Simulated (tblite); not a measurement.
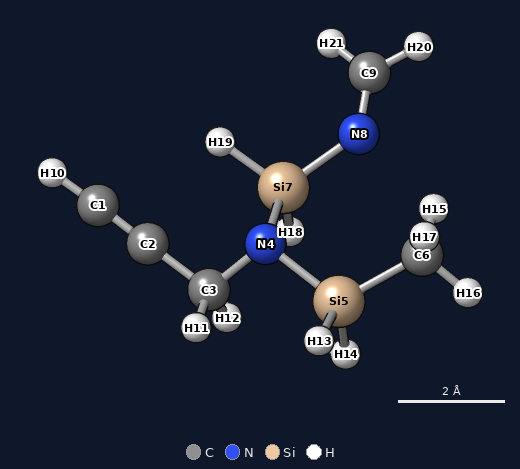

*The input geometry (ball-and-stick view, seen at a tilt; atoms are numbered from 1 in the order of the input).*

Geometry relaxation of C5H12N2Si2

C5H12N2Si2, SMILES C#CCN([SiH2]C)[SiH2]N=C, computed with GFN2-xTB geometry optimisation, gas phase (tblite 0.8.0).

It belongs to a series of runs on one base structure; here: Si replaced by C.

The input
```
{"job": {"kind": "relax", "xc": "GFN2-xTB", "basis": "xTB"}, "charge": 0, "multiplicity": 1}
C     -1.222000     3.563900     0.335200
C     -1.498500     2.413200     0.103400
C     -1.825900     1.001400    -0.150400
N     -0.798700     0.215100     0.489200
Si    -1.228100    -1.498500     0.171700
C      0.047400    -2.714700     0.697700
Si     0.726200     0.677200    -0.364400
N      2.096700    -0.318600     0.116400
C      3.301700     0.022200     0.196600
H     -1.011700     4.603200     0.528400
H     -2.806900     0.744500     0.293300
H     -1.803500     0.777600    -1.248700
H     -2.436900    -1.765400     1.008600
H     -1.640700    -1.649700    -1.228500
H      1.084300    -2.438600     0.501900
H     -0.144700    -3.701700     0.208100
H     -0.008700    -2.934100     1.794200
H      0.491100     0.623300    -1.815500
H      0.977500     2.082700     0.023100
H      4.032500    -0.709500     0.509800
H      3.660200     1.023800    -0.015700
```

The first line tells a small driver script what to run in tblite; the rest is the geometry in Å.

Hardware: 1 CPU thread, shared host.

Command:
```bash
OMP_NUM_THREADS=1 python <driver script> task.json out
```

The program's output
```
step      E/eV     max force
  0    -708.81189    2.499
  1    -709.02433    1.437
  2    -709.10836    1.414
  3    -709.13442    2.703
  4    -709.17888    1.408
  5    -709.20931    0.745
  6    -709.22895    0.403
  7    -709.26545    0.586
  8    -709.29061    0.697
  9    -709.32716    0.433
 10    -709.34781    0.366
 11    -709.36589    0.327
 12    -709.37939    0.371
 13    -709.39421    0.299
 14    -709.40802    0.270
 15    -709.41913    0.191
 16    -709.42751    0.208
 17    -709.43491    0.167
 18    -709.44025    0.183
 19    -709.44404    0.166
 20    -709.44782    0.165
 21    -709.45237    0.151
 22    -709.45704    0.153
 23    -709.46086    0.119
 24    -709.46372    0.123
 25    -709.46640    0.143
 26    -709.46940    0.132
 27    -709.47219    0.107
 28    -709.47446    0.092
 29    -709.47631    0.107
 30    -709.47808    0.111
 31    -709.47988    0.098
 32    -709.48149    0.077
 33    -709.48286    0.072
 34    -709.48407    0.082
 35    -709.48518    0.081
 36    -709.48619    0.082
 37    -709.48722    0.081
 38    -709.48845    0.085
 39    -709.48991    0.088
 40    -709.49141    0.103
 41    -709.49285    0.101
 42    -709.49434    0.084
 43    -709.49596    0.079
 44    -709.49759    0.096
 45    -709.49916    0.104
 46    -709.50090    0.115
 47    -709.50318    0.111
 48    -709.50582    0.104
 49    -709.50808    0.091
 50    -709.50972    0.085
 51    -709.51121    0.118
 52    -709.51287    0.142
 53    -709.51462    0.186
 54    -709.51667    0.094
 55    -709.51907    0.152
 56    -709.52062    0.122
 57    -709.52357    0.151
 58    -709.52603    0.108
 59    -709.52757    0.091
 60    -709.52833    0.096
 61    -709.52926    0.086
 62    -709.53025    0.099
 63    -709.53168    0.114
 64    -709.53318    0.120
 65    -709.53514    0.143
 66    -709.53732    0.119
 67    -709.53952    0.127
 68    -709.54178    0.225
 69    -709.54433    0.266
 70    -709.54936    0.152
 71    -709.55611    0.135
 72    -709.55876    0.206
 73    -709.56154    0.101
 74    -709.56370    0.116
 75    -709.56656    0.090
 76    -709.56885    0.165
 77    -709.57085    0.134
 78    -709.57268    0.107
 79    -709.57389    0.058
 80    -709.57474    0.068
 81    -709.57554    0.103
 82    -709.57654    0.127
 83    -709.57767    0.108
 84    -709.57881    0.077
 85    -709.57992    0.095
 86    -709.58134    0.099
 87    -709.58332    0.108
 88    -709.58592    0.113
 89    -709.58801    0.090
 90    -709.58930    0.093
 91    -709.58966    0.134
 92    -709.59085    0.097
 93    -709.59232    0.084
 94    -709.59635    0.097
 95    -709.59692    0.188
 96    -709.59886    0.090
 97    -709.59950    0.073
 98    -709.60060    0.081
 99    -709.60136    0.059
100    -709.60256    0.060
101    -709.60332    0.085
102    -709.60392    0.076
103    -709.60440    0.059
104    -709.60509    0.063
105    -709.60585    0.060
106    -709.60648    0.063
107    -709.60695    0.047
108    -709.60741    0.052
109    -709.60807    0.064
110    -709.60914    0.147
111    -709.61018    0.077
112    -709.61114    0.082
113    -709.61197    0.071
114    -709.61258    0.078
115    -709.61325    0.053
116    -709.61474    0.059
117    -709.61552    0.067
118    -709.61692    0.089
119    -709.61828    0.104
120    -709.61975    0.094
121    -709.62119    0.083
122    -709.62252    0.087
123    -709.62417    0.081
124    -709.62592    0.094
125    -709.62754    0.081
126    -709.62943    0.107
127    -709.63122    0.083
128    -709.63309    0.088
129    -709.63511    0.135
130    -709.63669    0.134
131    -709.63850    0.090
132    -709.63995    0.085
133    -709.64154    0.069
134    -709.64277    0.073
135    -709.64492    0.088
136    -709.64667    0.102
137    -709.64830    0.107
138    -709.64953    0.104
139    -709.65062    0.117
140    -709.65172    0.075
141    -709.65310    0.077
142    -709.65434    0.068
143    -709.65560    0.091
144    -709.65681    0.113
145    -709.65782    0.068
146    -709.65858    0.065
147    -709.65915    0.056
148    -709.65956    0.066
149    -709.66002    0.075
150    -709.66052    0.065
151    -709.66113    0.057
152    -709.66191    0.062
153    -709.66268    0.053
154    -709.66310    0.031
155    -709.66325    0.030
156    -709.66335    0.026
157    -709.66347    0.027
158    -709.66361    0.025
159    -709.66374    0.022
160    -709.66384    0.024
161    -709.66392    0.024
162    -709.66400    0.019
163    -709.66408    0.030
164    -709.66417    0.035
165    -709.66431    0.048
166    -709.66452    0.043
167    -709.66481    0.051
168    -709.66512    0.054
169    -709.66539    0.044
170    -709.66561    0.028
171    -709.66581    0.028
172    -709.66597    0.022
173    -709.66607    0.021
174    -709.66615    0.020
175    -709.66623    0.017
176    -709.66632    0.016
177    -709.66638    0.015
178    -709.66642    0.012
179    -709.66646    0.019
180    -709.66651    0.017
181    -709.66659    0.020
182    -709.66668    0.023
183    -709.66683    0.026
184    -709.66706    0.038
185    -709.66746    0.056
186    -709.66803    0.068
187    -709.66864    0.057
188    -709.66907    0.041
189    -709.66927    0.033
190    -709.66943    0.029
191    -709.66961    0.025
192    -709.66997    0.051
193    -709.67013    0.045
194    -709.67038    0.028
195    -709.67053    0.053
196    -709.67070    0.030
197    -709.67084    0.038
198    -709.67098    0.030
199    -709.67105    0.015
200    -709.67110    0.018
201    -709.67114    0.018
202    -709.67120    0.018
203    -709.67127    0.017
204    -709.67134    0.017
205    -709.67140    0.016
206    -709.67145    0.016
207    -709.67150    0.017
208    -709.67155    0.014
209    -709.67159    0.013
210    -709.67163    0.017
211    -709.67167    0.015
212    -709.67172    0.014
213    -709.67177    0.016
214    -709.67183    0.018
215    -709.67191    0.025
216    -709.67203    0.034
217    -709.67216    0.031
218    -709.67229    0.032
219    -709.67241    0.029
220    -709.67254    0.027
221    -709.67267    0.027
222    -709.67278    0.022
223    -709.67286    0.026
224    -709.67291    0.020
225    -709.67295    0.010
226    -709.67298    0.013
227    -709.67301    0.016
228    -709.67304    0.016
229    -709.67307    0.014
230    -709.67310    0.012
231    -709.67312    0.011
232    -709.67313    0.008
```

Trajectory as extended XYZ (Å, eV, eV/Å), 5 of the 233 frames kept, from step=0 to step=232
```
21
Properties=species:S:1:pos:R:3:forces:R:3 step=0 energy=-708.81189
C    -1.2220    3.5639    0.3352   -0.2800   0.0060  -0.0360
C    -1.4985    2.4132    0.1034   -0.6280   0.5900  -0.1400
C    -1.8259    1.0014   -0.1504    0.1730   0.9420   0.1070
N    -0.7987    0.2151    0.4892    1.3320  -1.5850  -1.4000
Si   -1.2281   -1.4985    0.1717   -0.7340   1.0630   0.7680
C     0.0474   -2.7147    0.6977    0.8650  -1.8560   0.8940
Si    0.7262    0.6772   -0.3644    0.0150   0.0590   1.0900
N     2.0967   -0.3186    0.1164   -0.1450   0.2000  -0.1840
C     3.3017    0.0222    0.1966   -0.9420  -0.1130  -0.0370
H    -1.0117    4.6032    0.5284   -0.1310  -0.9980  -0.1520
H    -2.8069    0.7445    0.2933    0.3350   0.2150  -0.3340
H    -1.8035    0.7776   -1.2487   -0.5660   0.5420   0.5830
H    -2.4369   -1.7654    1.0086    0.1740   0.2300  -0.2220
H    -1.6407   -1.6497   -1.2285    0.0480  -0.0690  -0.1620
H     1.0843   -2.4386    0.5019   -0.2990   0.0320  -0.0940
H    -0.1447   -3.7017    0.2081    0.1870   0.8340   0.3120
H    -0.0087   -2.9341    1.7942   -0.0250   0.3190  -0.8940
H     0.4911    0.6233   -1.8155    0.2140  -0.1460   0.0330
H     0.9775    2.0827    0.0231    0.1100  -0.3550  -0.1150
H     4.0325   -0.7095    0.5098    0.1250  -0.1040   0.0170
H     3.6602    1.0238   -0.0157    0.1750   0.1950  -0.0350
21
Properties=species:S:1:pos:R:3:forces:R:3 step=58 energy=-709.52603
C    -1.5359    3.5770    0.5602   -0.0120   0.0160   0.0250
C    -1.6365    2.4459    0.1838   -0.0110  -0.0730  -0.0050
C    -1.8175    1.0851   -0.2773   -0.0010  -0.0870  -0.0300
N    -0.6858    0.2010   -0.0327    0.0510   0.0060  -0.0360
Si   -1.1421   -1.4739    0.1712   -0.0220   0.0910   0.0540
C     0.2060   -2.6336    0.8007   -0.0050  -0.0180   0.0100
Si    0.8234    0.8034   -0.6440    0.0710  -0.0060   0.0150
N     1.9883   -0.3773   -0.1668    0.0250   0.0240  -0.0360
C     3.1498   -0.2864    0.2685    0.0210   0.0090  -0.0160
H    -1.4460    4.5677    0.8898    0.0230   0.0440   0.0180
H    -2.6931    0.6731    0.2317   -0.0700   0.0160   0.0090
H    -2.0470    1.1164   -1.3528    0.0010   0.0270  -0.0120
H    -2.2385   -1.4291    1.1607    0.0030  -0.0020  -0.0470
H    -1.6675   -1.9933   -1.1087   -0.0250   0.0090   0.0090
H     1.1720   -2.4216    0.3641   -0.0130   0.0110  -0.0570
H    -0.0673   -3.6508    0.5446    0.0030  -0.0690   0.0310
H     0.3139   -2.5837    1.8782   -0.0180   0.0330   0.0350
H     0.8836    0.7793   -2.1157   -0.0070   0.0170   0.0350
H     1.0438    2.1643   -0.1407   -0.0150  -0.0750  -0.0180
H     3.7065   -1.1994    0.4795    0.0300   0.0590  -0.0060
H     3.6810    0.6527    0.4601   -0.0290  -0.0330   0.0210
21
Properties=species:S:1:pos:R:3:forces:R:3 step=116 energy=-709.61474
C    -1.6808    3.1928    0.9306    0.0000  -0.0180   0.0010
C    -1.7596    2.2416    0.2075   -0.0050   0.0570   0.0090
C    -1.7649    1.0846   -0.6672    0.0220   0.0230   0.0060
N    -0.6762    0.1688   -0.3578    0.0110  -0.0130  -0.0090
Si   -1.1698   -1.3764    0.2699   -0.0200   0.0320   0.0390
C     0.2648   -2.3930    0.9556    0.0030   0.0220  -0.0060
Si    0.8783    0.8286   -0.7593   -0.0250  -0.0310   0.0430
N     2.0336   -0.4302   -0.5273   -0.0020  -0.0130   0.0110
C     3.0602   -0.4647    0.1756    0.0200   0.0180  -0.0240
H    -1.6193    4.0324    1.5585   -0.0440  -0.0350  -0.0050
H    -2.7247    0.5696   -0.5707    0.0220   0.0060  -0.0220
H    -1.6639    1.4378   -1.7010   -0.0410  -0.0080  -0.0160
H    -2.1405   -1.1012    1.3493    0.0260  -0.0040  -0.0180
H    -1.8631   -2.1157   -0.8045    0.0170   0.0100   0.0170
H     0.9188   -2.7340    0.1614   -0.0090  -0.0080   0.0150
H    -0.1072   -3.2638    1.4873   -0.0130   0.0270  -0.0430
H     0.8649   -1.8100    1.6461   -0.0040  -0.0220   0.0290
H     0.9593    1.0950   -2.2003   -0.0070   0.0000  -0.0150
H     1.0945    2.0618    0.0112    0.0150  -0.0220  -0.0050
H     3.6781   -1.3595    0.1738    0.0220  -0.0090  -0.0030
H     3.4086    0.3525    0.8156    0.0120  -0.0130  -0.0050
21
Properties=species:S:1:pos:R:3:forces:R:3 step=174 energy=-709.66615
C    -2.1789    2.8306    1.0537   -0.0020  -0.0070  -0.0040
C    -1.9644    2.0790    0.1471   -0.0110   0.0000  -0.0020
C    -1.6392    1.1232   -0.8939    0.0080  -0.0050  -0.0020
N    -0.5943    0.2015   -0.4777    0.0030   0.0050  -0.0040
Si   -1.1795   -1.1344    0.4705    0.0020   0.0120   0.0030
C     0.2187   -2.2363    1.0918   -0.0090   0.0010  -0.0010
Si    1.0076    0.8141   -0.7206   -0.0040  -0.0070   0.0010
N     2.0860   -0.5297   -0.6385    0.0050  -0.0050  -0.0030
C     3.1904   -0.6544   -0.0779    0.0000   0.0020   0.0000
H    -2.3906    3.4988    1.8344    0.0000   0.0140  -0.0030
H    -2.5425    0.5581   -1.1474    0.0010   0.0040   0.0040
H    -1.3145    1.6694   -1.7850    0.0020  -0.0040   0.0000
H    -1.9511   -0.6198    1.6171    0.0000  -0.0060  -0.0030
H    -2.0860   -1.8891   -0.4145    0.0010  -0.0010   0.0050
H     0.8400   -2.5809    0.2742    0.0040  -0.0180   0.0070
H    -0.1941   -3.1031    1.5960   -0.0040  -0.0170  -0.0030
H     0.8567   -1.7157    1.7978    0.0110   0.0070   0.0020
H     1.1191    1.2457   -2.1191    0.0030   0.0060   0.0010
H     1.2923    1.9321    0.1924    0.0010   0.0100   0.0130
H     3.7504   -1.5802   -0.1942   -0.0120   0.0070  -0.0100
H     3.6651    0.1082    0.5481    0.0020  -0.0010  -0.0010
21
Properties=species:S:1:pos:R:3:forces:R:3 step=232 energy=-709.67313
C    -2.2700    2.9145    0.8696    0.0020  -0.0030  -0.0060
C    -2.0102    2.0950    0.0366    0.0000   0.0010   0.0020
C    -1.6366    1.0770   -0.9263    0.0000   0.0010   0.0010
N    -0.5891    0.1992   -0.4306   -0.0020   0.0060  -0.0030
Si   -1.1657   -1.1183    0.5466    0.0010  -0.0030  -0.0070
C     0.2446   -2.2452    1.0945   -0.0060   0.0020  -0.0010
Si    1.0111    0.8584   -0.5313    0.0030  -0.0010   0.0020
N     2.0815   -0.4835   -0.7087    0.0020   0.0040   0.0010
C     3.1998   -0.7133   -0.2126    0.0000   0.0000  -0.0010
H    -2.5190    3.6431    1.5826    0.0000  -0.0010   0.0020
H    -2.5235    0.4816   -1.1670    0.0020   0.0000  -0.0010
H    -1.2951    1.5716   -1.8413   -0.0030  -0.0030   0.0020
H    -1.8776   -0.6050    1.7313   -0.0040   0.0060   0.0040
H    -2.1209   -1.8560   -0.2991    0.0060   0.0020   0.0010
H     0.8094   -2.6123    0.2455    0.0030  -0.0020   0.0050
H    -0.1547   -3.1001    1.6297    0.0000  -0.0040   0.0020
H     0.9348   -1.7321    1.7558    0.0020  -0.0030   0.0010
H     1.1338    1.5497   -1.8183   -0.0030   0.0030   0.0000
H     1.2930    1.7777    0.5830   -0.0010  -0.0010  -0.0040
H     3.7445   -1.6063   -0.5117    0.0020   0.0000  -0.0010
H     3.7010   -0.0790    0.5261   -0.0040  -0.0040  -0.0010
```

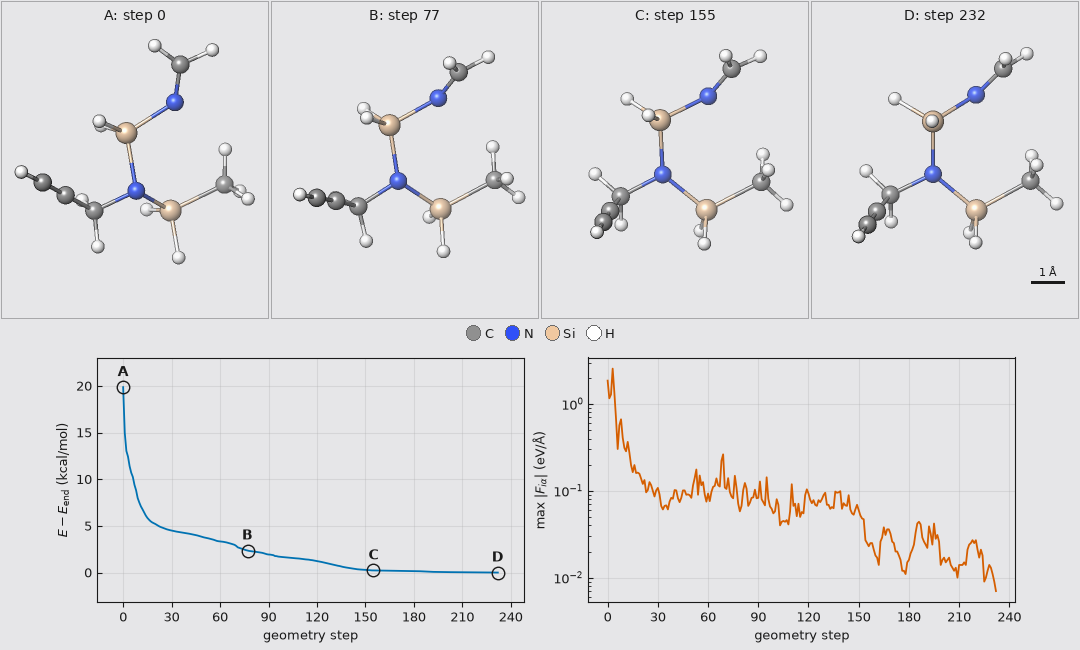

*Frames of the relaxation (ball-and-stick view, seen at a tilt) above the curves, on which the letters mark them (steps are counted from 0).*

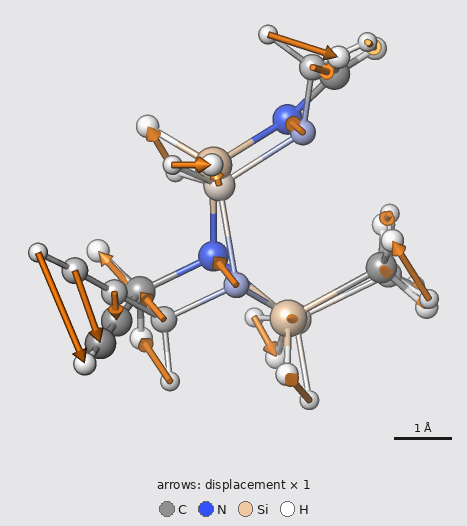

*Start (faint) and end (solid) with the displacements as orange arrows, at true length (ball-and-stick view, seen at a tilt). The two geometries are laid on each other by the best rigid fit.*

After 232 geometry steps the energy has fallen by 19.9 kcal/mol. The largest force component goes from 1.9 to 0.007 eV/Å. The largest move after the best rigid fit is that of H10, 2.15 Å. Largest moves by element: H 2.15 Å, C 1.38 Å, N 0.97 Å, Si 0.47 Å. Distances before and after: N4–Si7 1.808 → 1.734 Å, N4–Si5 1.795 → 1.739 Å, Si5–C6 1.839 → 1.887 Å, Si7–N8 1.761 → 1.726 Å. Among the angles that change: Si5–N4–Si7 111.2° → 128.8°, C3–N4–Si7 104.6° → 114.6°, N8–Si7–H18 111.9° → 103.0°. (Atoms are counted from 1 in the order of the input.)

Results in brief

| quantity | value |
| --- | --- |
| outcome | converged |
| total energy | −709.6731 eV |
| wall time | 4.2 s |
| peak memory | 0.19 GiB |

Hardware used: one thread of Arm Neoverse N1. The machine was shared with other jobs.
